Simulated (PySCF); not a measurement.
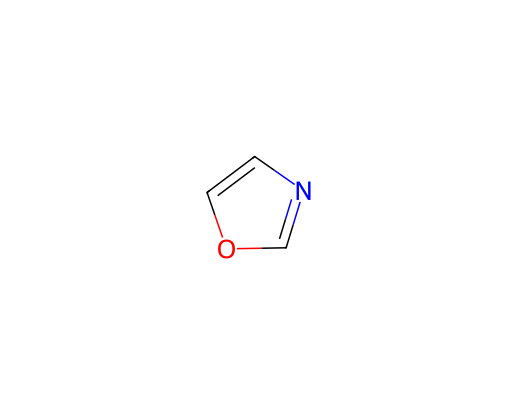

Figure made from data computed with PySCF.

### Write the SMILES.

c1cocn1

### What is the molecular formula?

C3H3NO.

### An optimisation with PBE0-D3(BJ)/def2-SVP gave a structure of which point group?

Cs.

Time and hardware: the PBE0-D3(BJ)/def2-SVP geometry optimisation behind this (8 atoms in its input) took 21 s (wall time) on one thread (processor not recorded).
